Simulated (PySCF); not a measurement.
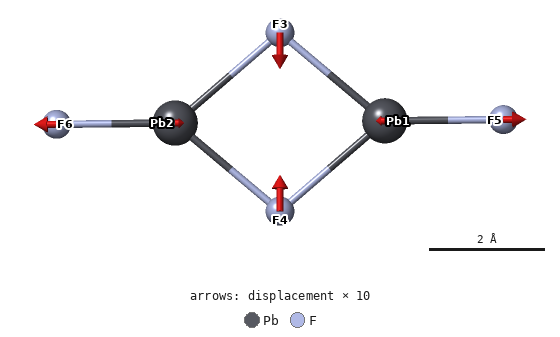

This is a relaxation of Pb₂F₄. The starting structure is drawn; red arrows show the displacements, magnified 10 times. The two geometries are superimposed by the best rigid fit.

A ball-and-stick model, seen face on.

Level of theory: RKS r2SCAN, Pb def2-SVP with ECP60, F def2-SVP; non-relativistic Hamiltonian with scalar-relativistic core potentials; density fitting in PySCF.

Input
```
mol = gto.M(atom='''
Pb    -0.00000    -0.00000     1.83160
Pb     0.00000     0.00000    -1.83160
F      1.56630    -0.00000     0.00000
F     -1.56630     0.00000    -0.00000
F     -0.00000    -0.00000     3.90420
F      0.00000     0.00000    -3.90420''',
    basis={'Pb': 'def2-SVP', 'F': 'def2-SVP'},
    ecp={'Pb': 'def2-SVP'},
    charge=0, spin=0)
mf = dft.RKS(mol, xc='R2SCAN')
mf.grids.atom_grid = (50, 194)  # f atoms: at least (60, 302), unpruned
mf = mf.density_fit()  # Pb def2-universal-JKFIT, F def2-universal-JKFIT
mf.conv_tol = 1e-08; mf.max_cycle = 55
mf.kernel(dm0)
# quasi-Newton relaxation in Cartesian coordinates to a largest gradient under 0.00045 Eh/bohr, steps kept in the point group
```

Run as
```bash
OMP_NUM_THREADS=2 python run.py
```

Question: Which element moves most?

Answer: Fluorine: up to 0.064 Å, against 0.016 Å for lead.

Question: What did the optimiser do to the structure, and how much energy did it gain?

Answer: The largest moves after the best rigid fit, 0.064 Å, are those of F3 and F4. By element the largest moves are F 0.064 Å, Pb 0.016 Å. Near-neighbour distances that change, for instance: Pb1–F5 2.073 → 2.129 Å, Pb1–F3 2.410 → 2.357 Å. After 5 geometry steps the energy has fallen by 8.16 kJ/mol. Largest force component: 1.4 eV/Å at the start, 0.0043 eV/Å at the end.

Time and hardware: the PySCF run behind this (6 atoms in its input) took 26 s on 2 threads of Arm Neoverse V2. The host was shared, so the time is rough.
